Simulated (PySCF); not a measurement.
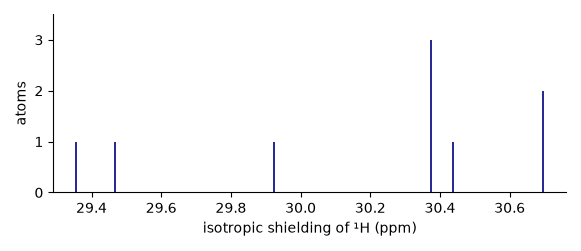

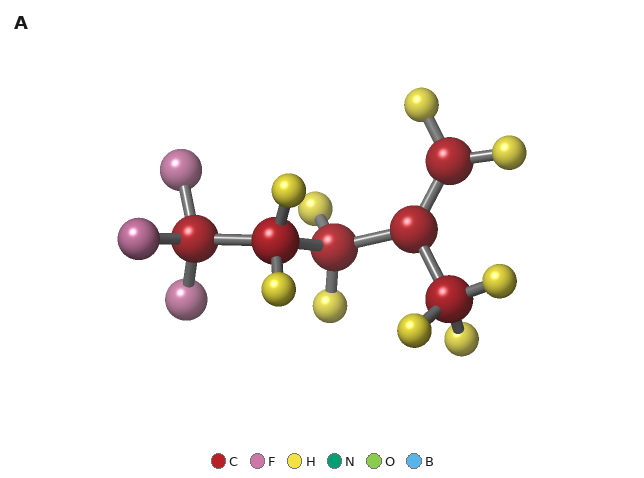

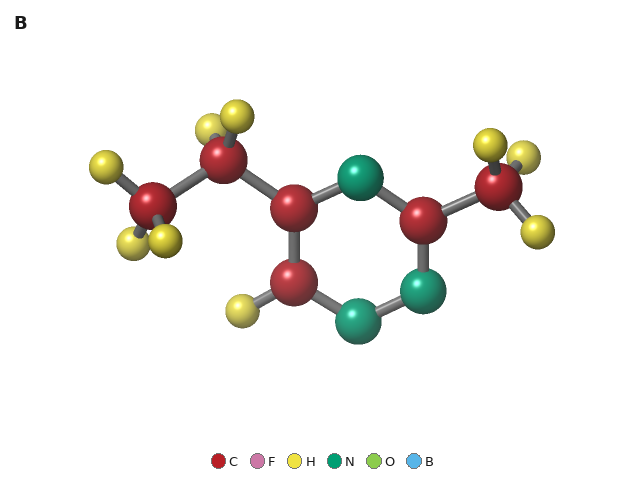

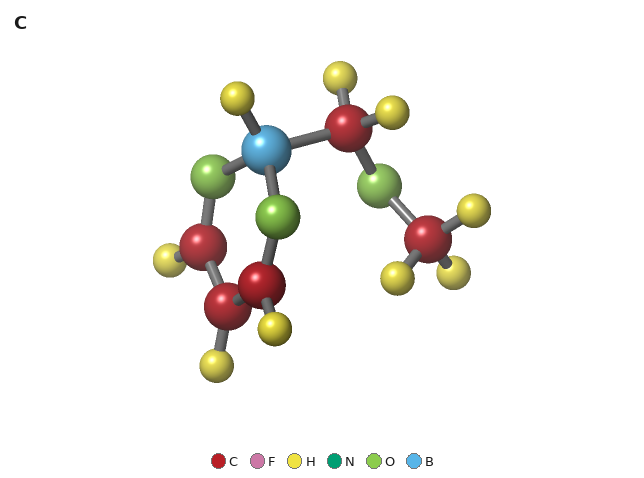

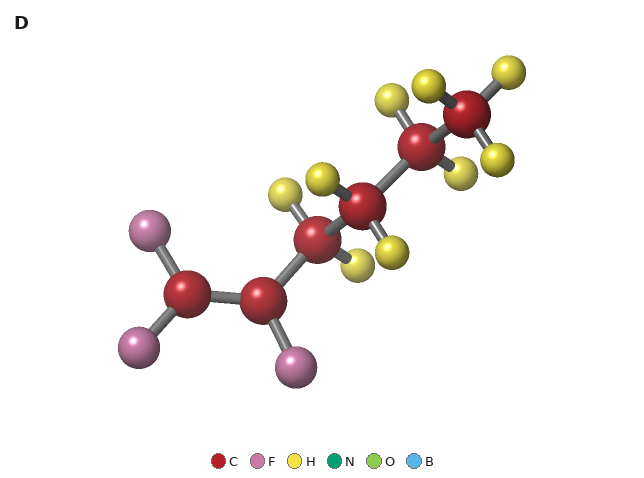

The sticks are computed shieldings of one of the molecules, for one fixed geometry (GFN2-xTB) with near-equal lines merged to their mean. Low shielding means a high chemical shift. Method: GIAO PBE0/pcSseg-1 NMR shielding, non-relativistic, gas phase (PySCF 2.14.0).

Question: Match the spectrum to a structure.

Answer: D, `CCCCC(F)=C(F)F`. Its 9 H atoms give lines at 29.36, 29.47, 29.93, 30.37 (3 atoms), 30.44, 30.70 (2 atoms) ppm.

Run times: 4 timed runs behind this (PBE0/pcSseg-1 NMR shielding; inputs of 18 atoms) took 72 to 80 s of wall time each, on one thread (processor not recorded).
